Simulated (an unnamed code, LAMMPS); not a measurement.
# A ladder of settings on amorphous Hg30S21Se9 (60 atoms), part 3 of 4

One fixed geometry of amorphous Hg30S21Se9 (60 atoms) is solved on a ladder of settings. A setting counts as converged where the r.m.s. difference of forces stays under 1 % of the r.m.s. force.

unnamed code; Kohn-Sham DFT, PBE, PAW (set soft_2, large core), plane waves.

The cell: 30 Hg, 21 S and 9 Se. The quench rate of 3 K/ps is orders of magnitude faster than experiment. The network of bonds at the start is that of the classical potential that made the cell. Only the Γ point is sampled in the main run, in a cell whose shortest periodic width is 12 Å. Spin–orbit coupling is left out.

So far. Step 6 (K-mesh 2×2×2): Forces differ from the reference by 74 meV/Å r.m.s., 21 % of their size, far over a tolerance of 1 %; the energy by +5.1 meV/atom. It took 73 s and 13 cycles; the reference's time can't be set against it, since the two runs asked for unlike analyses. This is the tighter run, so the reference isn't converged in this setting (nor is this run shown to be).

## (8) Cutoff 600 eV

A higher cutoff tests whether the basis of the reference is converged. It goes from 420 to 600 eV.

input.yaml

```yaml
crystal:
  lattice:
    - [11.8949, 0.0, 0.0]
    - [0.0, 11.8949, 0.0]
    - [0.0, 0.0, 11.8949]
  atoms:
    [... the 60 atom lines of step 3 ...]
kpoints:
  mp_grid: { grid: [1, 1, 1] }
hamiltonian:
  xc: pbe
  pseudopotentials: { kind: paw, core: large }
scf:
  occupations: { method: fermi_dirac, width: 0.05 }
output:
  forces: true
  stress: true
  populations: true
  dos:
    method: { smearing: { sigma: 0.1 } }
    de: 0.1
    projected: { site_lists: { Hg: [Hg], S: [S], Se: [Se] } }
  eigenvalues: true
basis:
  ecutwfc: "600 eV"
```

On the command line:

```console
$ dft run input.yaml --threads 4 --pin off --max-ram 8192MiB --backend cpu --events-out ev --progress --plain --runs-dir out
```

Numbers of over 12 decimals in the logs are rounded to 6 here.

What it wrote:

```text
[...]
Crystal: 60 atoms, lattice volume = 1682.993 Å³
Basis set: ecut = 600 eV, 56115 PW (Γ), exchange–correlation on 192×192×192 points (8 copies of the dense FFT grid, shifted against one another)
Bands: 330, of which v1, the nominal top of the filled ones, is band 270 counted from 1 (269 counted from 0)
Symmetry: 1 space group operations
[...]
k-points: 1
[...]
SCF iter   1: F=—  HF=-372404.989452 eV  |F-HF|=—  |Δ(HF+E_count)|=         —  Δρ=2.11e-2  dr2=1.73e1  ethr=3.10e-3  ⟨swp⟩=8.0  Hψ=1583  notcnv=0  defer=11
[...]
SCF iter  13: F=—  HF=-372402.373741 eV  |F-HF|=—  |Δ(HF+E_count)|=   5.12e-8  Δρ=2.27e-6  dr2=2.18e-7  ethr=2.23e-10  ⟨swp⟩=3.0  Hψ=644  notcnv=0  defer=39
SCF iter  14: F=-372402.373741 eV  HF=-372402.373741 eV  |F-HF|=4.88e-8  |Δ(HF+E_count)|=   6.81e-9  Δρ=1.17e-6  dr2=6.53e-8  ethr=1.85e-11  ⟨swp⟩=14.0  Hψ=1849  notcnv=0
SCF 1 converged in 14 iterations: F = -372402.373741 eV  dr2 = 6.53e-8
[...]
SCF converged after 14 iterations
Free energy (F): -372402.373741 eV
[...]
Internal energy: -372402.130858 eV  (E = F + TS)
E sigma→0 (E₀):  -372402.252299 eV
Entropy (-TS):   -0.242883 eV (-4.048 meV/atom)
Fermi energy:    6.122448 eV
[...]
Σ components = -372402.373741   (vs F -372402.373741, Δ=0.00e0)
--- Forces (eV/Å), atoms counted from 1 ---
  atom   1  Hg    -0.40882779    -0.06196247    -0.40828364
  atom   2  Hg     0.21583950    -0.13347882    -0.01893600
  atom   3  Hg     0.25638409    -0.03782553    -0.05317253
  atom   4  Hg     0.12822998    -0.29393342     0.27818097
[...]
atom  60  Se    -0.39878263     0.12312544     0.20179816
  max |Σ_I F_I| component: 2.46e-5 eV/Å
--- Stress (GPa, compression-positive) ---
        0.452814      -0.209808      -0.292796
       -0.209808       0.760064       0.303105
       -0.292796       0.303105       1.340542
  P = ⅓ Tr σ = 0.8511 GPa (8.511 kbar)
--- Band table (eV) ---
[...]
--- Löwdin populations: 60 sites ---
  site symbol       q [e]
     0     Hg     11.1009
     1     Hg     11.0632
     2     Hg     11.0538
[...]
59     Se      6.6690
  spilling = 0.010801 (of n_electrons = 540.000000)
```

The job ended after 14 s (4 threads of AMD EPYC 9R45, shared host; peak memory 3 GiB).

Forces differ from the reference by 0.29 meV/Å r.m.s., 0.083 % of their size, well within a tolerance of 1 %; the energy by -1.0 meV/atom.

## (9) Cutoff 200 eV

The basis is cut, and this run measures the price in accuracy. It goes from 420 to 200 eV.

input.yaml, as its differences from that of step 8:

```diff
@@ -19,3 +19,3 @@
   dos:
-    method: { smearing: { sigma: 0.1 } }
+    method: { smearing: { sigma: 0.15 } }
     de: 0.1
@@ -24,2 +24,2 @@
 basis:
-  ecutwfc: "600 eV"
+  ecutwfc: "200 eV"
```

What it wrote:

```text
Warning: basis.ecutwfc = 200 eV is below the records' recommended 420 eV, and the density's cutoff is lower with it unless basis.ecutrho_ratio is high enough to keep the records' density cutoff: compare with a run at a higher cutoff
[...]
Crystal: 60 atoms, lattice volume = 1682.993 Å³
Basis set: ecut = 200 eV, 10827 PW (Γ), exchange–correlation on 120×120×120 points (8 copies of the dense FFT grid, shifted against one another)
Bands: 330, of which v1, the nominal top of the filled ones, is band 270 counted from 1 (269 counted from 0)
Symmetry: 1 space group operations
[...]
k-points: 1
[...]
SCF iter   1: F=—  HF=-372242.057394 eV  |F-HF|=—  |Δ(HF+E_count)|=         —  Δρ=4.77e-2  dr2=4.16e1  ethr=3.10e-3  ⟨swp⟩=6.0  Hψ=1403  notcnv=0  defer=23
[...]
SCF iter  15: F=-372228.693758 eV  HF=-372228.693758 eV  |F-HF|=3.78e-8  |Δ(HF+E_count)|=   2.27e-8  Δρ=9.77e-7  dr2=4.86e-8  ethr=1.85e-11  ⟨swp⟩=13.0  Hψ=1524  notcnv=0
SCF 1 converged in 15 iterations: F = -372228.693758 eV  dr2 = 4.86e-8
[...]
SCF converged after 15 iterations
Free energy (F): -372228.693758 eV
[...]
Internal energy: -372228.450682 eV  (E = F + TS)
E sigma→0 (E₀):  -372228.572220 eV
Entropy (-TS):   -0.243076 eV (-4.051 meV/atom)
Fermi energy:    6.134211 eV
[...]
--- Forces (eV/Å), atoms counted from 1 ---
  atom   1  Hg    -0.55441717    -0.16163469    -0.41995982
  atom   2  Hg     0.24337368    -0.06865519    -0.13361490
  atom   3  Hg     0.33923271     0.06702305    -0.15730666
  atom   4  Hg     0.14559225    -0.33356490     0.28257006
  atom   5  Hg     0.13343693    -0.17652199    -0.97186370
  atom   6  Hg    -0.09100341     0.31560789    -0.28249210
  atom   7  Hg    -0.29036217     0.43042691     0.29151224
  atom   8  Hg     0.00956620    -0.23112313     0.06500527
  atom   9  Hg    -0.69929955    -0.19221082    -0.15070941
  atom  10  Hg     0.22791454     0.53796744     0.24348611
  atom  11  Hg     0.45164841    -0.24282324     0.55906643
  atom  12  Hg     0.34322856    -0.43855317    -0.11391260
  atom  13  Hg    -0.22195715     0.12303150     0.01265611
  atom  14  Hg     0.17925107    -0.26492896     0.01780381
[...]
atom  59  Se    -0.00705819     0.45713855     0.29007712
  atom  60  Se    -0.38730056     0.12060271     0.12923141
  max |Σ_I F_I| component: 5.02e-5 eV/Å
--- Stress (GPa, compression-positive) ---
        0.282006      -0.226039      -0.301053
       -0.226039       0.651598       0.249608
       -0.301053       0.249608       1.283276
  P = ⅓ Tr σ = 0.7390 GPa (7.390 kbar)
--- Band table (eV) ---
[...]
--- Löwdin populations: 60 sites ---
  site symbol       q [e]
     0     Hg     11.1198
     1     Hg     11.0793
     2     Hg     11.0691
[...]
59     Se      6.6690
  spilling = 0.010200 (of n_electrons = 540.000000)
```

It took 3.6 s on 4 threads; peak memory 0.95 GiB; 13 s of CPU time.

The program notes that the cutoff lies under the one recommended for these potentials.

Forces differ from the reference by 63 meV/Å r.m.s., 18 % of their size, far over a tolerance of 1 %; the energy by +2894 meV/atom and the pressure by -0.12 GPa. The setting is coarser than the default on purpose.

## (10) Functional BLYP

BLYP pairs Becke exchange with LYP correlation, a common choice for molecules and liquids; it tends to underbind solids.

This step: Kohn-Sham DFT, BLYP, PAW (set soft_2, large core), plane waves (unnamed code).

input.yaml, the sections that differ from step 9:

```yaml
hamiltonian:
  xc: blyp
  pseudopotentials: { kind: paw, core: large }
output:
  forces: true
  stress: true
  populations: true
  dos:
    method: { smearing: { sigma: 0.08 } }
    de: 0.1
    projected: { site_lists: { Hg: [Hg], S: [S], Se: [Se] } }
  eigenvalues: true
# crystal, kpoints, scf: as in step 9
# basis: removed
```

What it wrote:

```text
[...]
Crystal: 60 atoms, lattice volume = 1682.993 Å³
Basis set: ecut = 420 eV, 32987 PW (Γ), exchange–correlation on 160×160×160 points (8 copies of the dense FFT grid, shifted against one another)
Bands: 330, of which v1, the nominal top of the filled ones, is band 270 counted from 1 (269 counted from 0)
Symmetry: 1 space group operations
[...]
k-points: 1
[...]
SCF iter   1: F=—  HF=-373423.239355 eV  |F-HF|=—  |Δ(HF+E_count)|=         —  Δρ=2.13e-2  dr2=1.91e1  ethr=3.10e-3  ⟨swp⟩=9.0  Hψ=1611  notcnv=0  defer=20
[...]
SCF iter  13: F=—  HF=-373419.814782 eV  |F-HF|=—  |Δ(HF+E_count)|=   5.48e-8  Δρ=2.47e-6  dr2=3.10e-7  ethr=2.05e-10  ⟨swp⟩=2.0  Hψ=494  notcnv=0  defer=39
SCF iter  14: F=-373419.814782 eV  HF=-373419.814782 eV  |F-HF|=7.20e-8  |Δ(HF+E_count)|=   3.40e-8  Δρ=1.37e-6  dr2=9.24e-8  ethr=1.85e-11  ⟨swp⟩=16.0  Hψ=1953  notcnv=0
SCF 1 converged in 14 iterations: F = -373419.814782 eV  dr2 = 9.24e-8
[...]
SCF converged after 14 iterations
Free energy (F): -373419.814782 eV
[...]
Internal energy: -373419.571721 eV  (E = F + TS)
E sigma→0 (E₀):  -373419.693251 eV
Entropy (-TS):   -0.243061 eV (-4.051 meV/atom)
Fermi energy:    6.467378 eV
[...]
Σ components = -373419.814782   (vs F -373419.814782, Δ=0.00e0)
--- Forces (eV/Å), atoms counted from 1 ---
  atom   1  Hg    -0.25686631    -0.05646661    -0.43292524
  atom   2  Hg     0.25400511    -0.30853326     0.06776341
  atom   3  Hg     0.27276799    -0.08026254     0.01619813
  atom   4  Hg    -0.01889183    -0.36886657     0.06596631
[...]
atom  60  Se    -0.41727206     0.17238353     0.36110602
  max |Σ_I F_I| component: 2.56e-5 eV/Å
--- Stress (GPa, compression-positive) ---
        4.025060      -0.238391      -0.323483
       -0.238391       4.330024       0.293034
       -0.323483       0.293034       4.826703
  P = ⅓ Tr σ = 4.3939 GPa (43.939 kbar)
--- Band table (eV) ---
[...]
--- Löwdin populations: 60 sites ---
  site symbol       q [e]
     0     Hg     11.1168
     1     Hg     11.0771
     2     Hg     11.0676
[...]
59     Se      6.6620
  spilling = 0.010276 (of n_electrons = 540.000000)
```

Wall time 8.9 s (4 threads); peak memory 1.9 GiB; 33 s of CPU time.

Forces differ from the reference by 85 meV/Å r.m.s., 24 % of their size; the pressure by +3.5 GPa.

## (11) Functional r2SCAN (small core, 500 eV)

The meta-GGA r2SCAN uses the kinetic energy density as well as the density and its gradient. Besides, the potentials change from large to small cores and the cutoff goes from 420 to 500 eV.

This step: Kohn-Sham DFT, r2SCAN, PAW (set soft_2), plane waves (unnamed code).

input.yaml, as its differences from that of step 10:

```diff
@@ -10,4 +10,3 @@
 hamiltonian:
-  xc: blyp
-  pseudopotentials: { kind: paw, core: large }
+  xc: r2scan
 scf:
```

What it wrote:

```text
[...]
Crystal: 60 atoms, lattice volume = 1682.993 Å³
Basis set: ecut = 500 eV, 42931 PW (Γ), exchange–correlation on 360×360×360 points (64 copies of the dense FFT grid, shifted against one another)
Bands: 522, of which v1, the nominal top of the filled ones, is band 435 counted from 1 (434 counted from 0)
Symmetry: 1 space group operations
[...]
k-points: 1
[...]
SCF iter   1: F=—  HF=-483150.974853 eV  |F-HF|=—  |Δ(HF+E_count)|=         —  Δρ=8.96e-3  dr2=2.33e0  dr2_τ=5.71e-1  ethr=1.77e-3  ⟨swp⟩=6.0  Hψ=1851  notcnv=0  defer=12
[...]
SCF iter  13: F=—  HF=-483150.866374 eV  |F-HF|=—  |Δ(HF+E_count)|=   5.75e-8  Δρ=1.94e-6  dr2=1.56e-7  dr2_τ=3.05e-9  ethr=5.92e-11  ⟨swp⟩=2.0  Hψ=713  notcnv=0  defer=66
SCF iter  14: F=-483150.866374 eV  HF=-483150.866374 eV  |F-HF|=2.75e-8  |Δ(HF+E_count)|=   1.61e-8  Δρ=8.75e-7  dr2=3.45e-8  dr2_τ=1.05e-9  ethr=1.15e-11  ⟨swp⟩=9.0  Hψ=2307  notcnv=0
SCF 1 converged in 14 iterations: F = -483150.866374 eV  dr2 = 3.45e-8
[...]
SCF converged after 14 iterations
Free energy (F): -483150.866374 eV
[...]
Internal energy: -483150.638157 eV  (E = F + TS)
E sigma→0 (E₀):  -483150.752266 eV
Entropy (-TS):   -0.228217 eV (-3.804 meV/atom)
Fermi energy:    7.626841 eV
[...]
Σ components = -483150.866374   (vs F -483150.866374, Δ=0.00e0)
--- Forces (eV/Å), atoms counted from 1 ---
  atom   1  Hg    -0.49676873    -0.05619204    -0.38828310
  atom   2  Hg     0.23139288    -0.06259994    -0.00775452
  atom   3  Hg     0.25256631    -0.01205683    -0.05332617
  atom   4  Hg     0.21477980    -0.32034984     0.37065482
[...]
atom  60  Se    -0.37973608     0.05802806    -0.04842639
  max |Σ_I F_I| component: 3.46e-5 eV/Å
--- Stress (GPa, compression-positive) ---
       -1.071466      -0.224694      -0.365045
       -0.224694      -0.729933       0.312098
       -0.365045       0.312098      -0.090662
  P = ⅓ Tr σ = -0.6307 GPa (-6.307 kbar)
--- Band table (eV) ---
[...]
--- Löwdin populations: 60 sites ---
  site symbol       q [e]
     0     Hg     19.0866
     1     Hg     19.0495
     2     Hg     19.0369
[...]
59     Se     16.6550
  spilling = 0.007108 (of n_electrons = 870.000000)
```

The job ended after 32 s (4 threads; peak memory 5.1 GiB; 2.1 min of CPU time).

Keys that differ from the reference: hamiltonian.pseudopotentials.core removed, hamiltonian.pseudopotentials.kind removed and hamiltonian.xc = "r2scan".

Forces differ from the reference by 85 meV/Å r.m.s., 24 % of their size; the pressure by -1.5 GPa. It took 32 s and 14 cycles; the reference's time can't be set against it, since the two runs asked for unlike analyses.

## (12) A changed input

The input is spoilt on purpose; the run shows how that looks.

This step: Kohn-Sham DFT, PBE, PAW (set soft_2, large core), plane waves (unnamed code).

The cell differs from the one that the last finished run ended in (a 11.895 → 22.478 Å, b 11.895 → 22.478 Å, c 11.895 → 22.478 Å).

input.yaml

```yaml
crystal:
  lattice:
    - [22.47810299, 0.0, 0.0]
    - [0.0, 22.47810299, 0.0]
    - [0.0, 0.0, 22.47810299]
  atoms:
    [... the 60 atom lines of step 3 ...]
kpoints:
  mp_grid: { grid: [1, 1, 1] }
hamiltonian:
  xc: pbe
  pseudopotentials: { kind: paw, core: large }
scf:
  occupations: { method: fermi_dirac, width: 0.05 }
  max_iter: 75
output:
  forces: true
```

What it wrote:

```text
Engine: dft, x86_64-unknown-linux-gnu
Pseudopotentials: kind: paw
Pseudopotential: Hg, paw, valence charge 12, recommended cutoff 420 eV (normal), Hg.paw#standard-large-core
Pseudopotential: S, paw, valence charge 6, recommended cutoff 420 eV (normal), S.paw
Pseudopotential: Se, paw, valence charge 6, recommended cutoff 420 eV (normal), Se.paw#standard-large-core
[... 5 lines on functional and potentials left out ...]
Error: memory limit exceeded: the `scf loop` phase needs 8.51 GiB against the run's memory maximum of 8.00 GiB; largest carriers: eigensolver slots 2.24 GiB, open-shell weighing 1.61 GiB, ion tables 1.40 GiB, density mixer 0.81 GiB, wavefunctions 0.55 GiB; this run sums exchange and correlation above basis.xc_grid: [...]
with nothing else changed it takes a maximum of at least 8.51 GiB, with nothing to spare, and 9.36 GiB leaves up to a tenth: --max-ram 9.36GiB where that set the maximum, else more of the term that did, and with no share typed, where 9.36 GiB is over 0.88 of the host's memory or its container's limit, [...]
```

It took 0.89 s on 4 threads; peak memory 0.82 GiB.

The run ended with an error.

The program's message: “Error: memory limit exceeded: the `scf loop` phase needs 8.51 GiB against the run's memory maximum of 8.00 GiB; largest carriers: eigensolver slots 2.24 GiB, open-shell weighing 1.61 GiB, ion tables 1 …”

The refusal is over memory: the job needs 8.51 GiB where 8.00 GiB were allowed. The doubtful key itself was never put to the test.

## (13) Cost against change

Differences are against the plane-wave reference (Kohn-Sham DFT, PBE, PAW (set soft_2, large core), plane waves), whose r.m.s. force component is 0.354 eV/Å. Energies are set beside the reference only for runs with its functional, potentials and electron count. The program adds a Pulay correction for the finite basis to its stress, so pressure follows the cutoff otherwise than in a code without one. Times are for 4 threads of AMD EPYC 9R45, shared host. The reference's time includes ELF and grids, which some other runs skip.

```csv
run,"Δ force, r.m.s. (meV/Å)",share of r.m.s. force (%),Δ energy (meV/atom),Δ pressure (GPa),cycles,time,host memory (GiB)
reference,-,-,-,-,14,9.9 s,1.9
small-core PAW,0.855,0.241,-,0.0139,13,12 s,2.6
support functions low,1.09,0.307,-1.65,0.0117,13,56 s,2.6
k-mesh 2×2×2,73.9,20.9,5.12,0.0111,13,73 s,6.4
spin polarised,23.1,6.51,-0.715,0.022,51,2.4 min,3.6
cutoff 600 eV,0.294,0.0831,-1.02,-0.0037,14,14 s,3.0
cutoff 200 eV,62.7,17.7,2894,-0.116,15,3.6 s,0.95
functional BLYP,84.9,24.0,-,3.54,14,8.9 s,1.9
"functional r2SCAN (small core, 500 eV)",84.9,24.0,-,-1.49,14,32 s,5.1
```

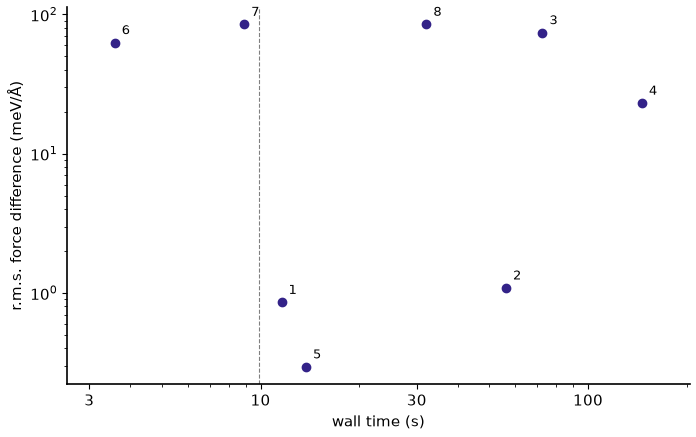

Force difference from the reference against wall time; the dashed line marks the reference's time. Points: 1 small-core PAW; 2 support functions low; 3 k-mesh 2×2×2; 4 spin polarised; 5 cutoff 600 eV; 6 cutoff 200 eV; 7 functional BLYP; 8 functional r2SCAN (small core, 500 eV).

(Continued in part 4 of 4.)

[Logs are printed without paths, hosts, clocks, repeated set-up lines and the standing remarks that a program may print on its own settings, such as how far it seeks lower states.]

[Hosts, paths, dates, database ids (printed as entryN), source tags and the programs' standing remarks are cut or masked in the printed files.]
